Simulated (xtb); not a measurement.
**C2H5ClSeSi (SMILES C=C(Cl)[Se][SiH3]): GFN1-xTB**

Aim: the vertical ionisation energy of C2H5ClSeSi at GFN1-xTB, from 2 runs. 

The calculation is run with xtb 6.7.1.

20 further runs of the same task are left out: 20 set aside as unsound or not needed.

## 1. The molecule

C2H5ClSeSi has 10 atoms, charge 0, and is taken as a singlet. As SMILES, `C=C(Cl)[Se][SiH3]`. The shape comes from GFN2-xTB, which is rough for such elements, and wasn't checked as a minimum. This is one conformer, not always the lowest.

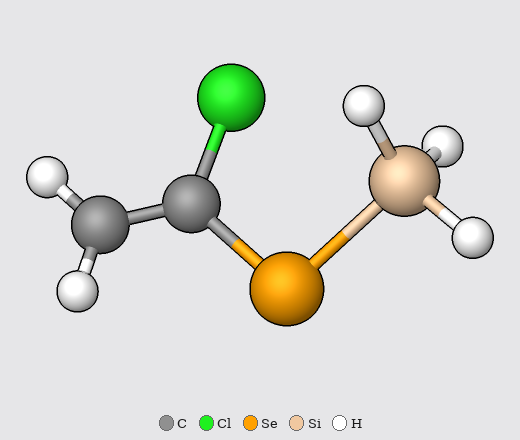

Viewed from a chosen angle; carbon grey, chlorine green, selenium orange, silicon light orange, hydrogen white.

## 2. Energy and gradient at GFN1-xTB

Contents of .CHRG:

```
0
```

Contents of .UHF:

```
0
```

Contents of input.xyz:

```xyz
10

C     -1.453640     1.858490     0.129070
C     -0.459870     1.001210    -0.040520
Cl     1.105410     1.294770     0.623980
Se    -0.642440    -0.606340    -1.058030
Si     1.082220    -1.809980    -0.126820
H     -1.334580     2.773270     0.682540
H     -2.420800     1.645470    -0.292750
H      0.833740    -3.148930    -0.648450
H      0.936680    -1.742070     1.322830
H      2.353280    -1.265900    -0.591830
```

Launch:

```
$ xtb input.xyz --grad --gfn 1 > run.log 2> xtb.err
```

The log of the run:

```text
* xtb version 6.7.1
[...]
          :  # basis functions                  48          :
[...]
          :  # electrons                        30          :
[...]
          :  Hamiltonian                  GFN1-xTB          :
[...]
          :  net charge                          0          :
          :  unpaired electrons                  0          :
[...]
   *** convergence criteria satisfied after 11 iterations ***
[...]
         ::                     SUMMARY                     ::
         :::::::::::::::::::::::::::::::::::::::::::::::::::::
         :: total energy             -16.389122943587 Eh    ::
         :: gradient norm              0.038256427100 Eh/a0 ::
         :: HOMO-LUMO gap              4.065236191849 eV    ::
         ::.................................................::
         :: SCC energy               -16.518648007601 Eh    ::
         :: -> electrostatic           0.004758141864 Eh    ::
         :: repulsion energy           0.134246211852 Eh    ::
         :: dispersion energy         -0.004721147838 Eh    ::
         :: halogen bond corr.         0.000000000000 Eh    ::
         :: add. restraining           0.000000000000 Eh    ::
         :: total charge               0.000000000000 e     ::
         :::::::::::::::::::::::::::::::::::::::::::::::::::::
[...]
        15        2.0000           -0.4036821             -10.9847 (HOMO)
        16                         -0.2542874              -6.9195 (LUMO)
[...]
     #   Z sym  total        # sym  WBO       # sym  WBO       # sym  WBO
 ---------------------------------------------------------------------------
     1   6 C    3.986 --     2 C    1.904     7 H    0.973     6 H    0.970
     2   6 C    3.917 --     1 C    1.904     3 Cl   0.985     4 Se   0.975
     3  17 Cl   1.233 --     2 C    0.985     5 Si   0.129
     4  34 Se   2.342 --     5 Si   1.239     2 C    0.975
     5  14 Si   4.256 --     4 Se   1.239     8 H    0.938     9 H    0.937
                            10 H    0.937     3 Cl   0.129
     6   1 H    1.006 --     1 C    0.970
     7   1 H    1.008 --     1 C    0.973
     8   1 H    0.989 --     5 Si   0.938
     9   1 H    0.993 --     5 Si   0.937
    10   1 H    0.994 --     5 Si   0.937
 ---------------------------------------------------------------------------
[...]
          | TOTAL ENERGY              -16.389122943587 Eh   |
          | GRADIENT NORM               0.038256427100 Eh/α |
          | HOMO-LUMO GAP               4.065236191849 eV   |
           -------------------------------------------------
[...]
```

Standard error:

```text
normal termination of xtb
```

Wall time 0.048 s (1 thread of Intel Xeon Platinum 8488C (Sapphire Rapids), shared host).

## 3. The doublet cation

Contents of geom.xyz:

```xyz
10
start
C     -1.453640     1.858490     0.129070
C     -0.459870     1.001210    -0.040520
Cl     1.105410     1.294770     0.623980
Se    -0.642440    -0.606340    -1.058030
Si     1.082220    -1.809980    -0.126820
H     -1.334580     2.773270     0.682540
H     -2.420800     1.645470    -0.292750
H      0.833740    -3.148930    -0.648450
H      0.936680    -1.742070     1.322830
H      2.353280    -1.265900    -0.591830
```

Launch:

```
$ xtb geom.xyz --gfn 1 --json --chrg 1 -u 1 --grad -P 1 > run.log
```

The log of the run:

```text
* xtb version 6.7.1
[...]
          :  # basis functions                  48          :
[...]
          :  # electrons                        29          :
[...]
          :  Hamiltonian                  GFN1-xTB          :
[...]
          :  net charge                          1          :
          :  unpaired electrons                  1          :
[...]
   *** convergence criteria satisfied after 14 iterations ***
[...]
         ::                     SUMMARY                     ::
         :::::::::::::::::::::::::::::::::::::::::::::::::::::
         :: total energy             -15.877316434472 Eh    ::
         :: gradient norm              0.050335125237 Eh/a0 ::
         :: HOMO-LUMO gap              4.141358109908 eV    ::
         ::.................................................::
         :: SCC energy               -16.006841498486 Eh    ::
         :: -> electrostatic           0.106173335990 Eh    ::
         :: repulsion energy           0.134246211852 Eh    ::
         :: dispersion energy         -0.004721147838 Eh    ::
         :: halogen bond corr.         0.000000000000 Eh    ::
         :: add. restraining           0.000000000000 Eh    ::
         :: total charge               1.000000000113 e     ::
         :::::::::::::::::::::::::::::::::::::::::::::::::::::
[...]
        15        1.0001           -0.6162094             -16.7679 (HOMO)
        16                         -0.4640172             -12.6266 (LUMO)
[...]
     #   Z sym  total        # sym  WBO       # sym  WBO       # sym  WBO
 ---------------------------------------------------------------------------
     1   6 C    3.871 --     2 C    1.701     7 H    0.964     6 H    0.958
                             4 Se   0.126
     2   6 C    3.937 --     1 C    1.701     3 Cl   1.085     4 Se   1.081
     3  17 Cl   1.482 --     2 C    1.085     5 Si   0.152     4 Se   0.145
     4  34 Se   2.463 --     2 C    1.081     5 Si   0.986     3 Cl   0.145
                             1 C    0.126
     5  14 Si   3.914 --     4 Se   0.986     8 H    0.913    10 H    0.883
                             9 H    0.881     3 Cl   0.152
     6   1 H    0.995 --     1 C    0.958
     7   1 H    0.996 --     1 C    0.964
     8   1 H    0.988 --     5 Si   0.913
     9   1 H    0.994 --     5 Si   0.881
    10   1 H    0.995 --     5 Si   0.883
[...]
          | TOTAL ENERGY              -15.877316434472 Eh   |
          | GRADIENT NORM               0.050335125237 Eh/α |
          | HOMO-LUMO GAP               4.141358109908 eV   |
           -------------------------------------------------
[...]
```

Standard error:

```text
normal termination of xtb
```

Wall time 0.047 s (1 thread of Intel Xeon Platinum 8488C (Sapphire Rapids), shared host).

## 4. What came out

At GFN1-xTB:

| quantity | value |
| --- | --- |
| singlet C2H5ClSeSi: total energy | -16.38912 Eh |
| singlet C2H5ClSeSi: dipole moment | 0.60 D |
| singlet C2H5ClSeSi: HOMO energy | -10.98 eV |
| singlet C2H5ClSeSi: LUMO energy | -6.92 eV |
| singlet C2H5ClSeSi: HOMO–LUMO gap | 4.07 eV |
| singlet C2H5ClSeSi: dispersion energy | -12.40 kJ/mol |
| singlet C2H5ClSeSi: largest force on an atom | 1.637 eV/Å |
| doublet cation: total energy | -15.87732 Eh |
| doublet cation: HOMO energy (partly filled) | -16.77 eV |
| doublet cation: LUMO energy | -12.63 eV |
| doublet cation: dispersion energy | -12.40 kJ/mol |
| doublet cation: largest force on an atom | 2.157 eV/Å |
| vertical ionisation energy (to the doublet cation) | 13.927 eV |

What this shows: Removing an electron at fixed nuclei costs 13.93 eV (321 kcal/mol). The largest force (singlet C2H5ClSeSi) is 1.64 eV/Å: the shape isn't a stationary point for this species at this level. xTB total energies overstate such differences by several eV unless an empirical shift is taken off; none is applied here. Mulliken charges (singlet C2H5ClSeSi) run from -0.13 on C1 to +0.21 on Si5. Mulliken charges (doublet cation) run from -0.02 on H9 to +0.39 on Si5.
